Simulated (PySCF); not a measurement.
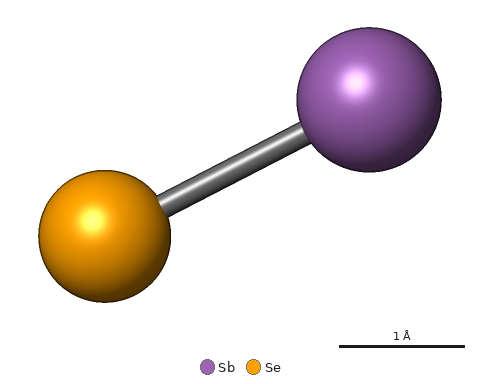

A diatomic species, drawn at its BP86/3-21G bond length. The species has charge +1 and is a spin singlet. Program: PySCF 2.14.0; non-relativistic.

Give the equilibrium distance, the harmonic wavenumber and the dissociation energy to ground-configuration atoms with BP86/3-21G; CCSD(T)/3-21G; M06-L/3-21G; MP2/3-21G; PBE/3-21G; SCS-MP2/3-21G.

The species is SbSe⁺.

```tsv
level	r_e (Å)	ω_e (cm⁻¹)	D_e (eV)
BP86/3-21G	2.393	317	4.52
CCSD(T)/3-21G	2.443	277	3.33
M06-L/3-21G	2.384	328	4.46
MP2/3-21G	2.468	271	3.54
PBE/3-21G	2.392	318	4.49
SCS-MP2/3-21G	2.455	278	3.36
```

The run warned: large T1 diagnostic; spin symmetry breaks on the stretched side.
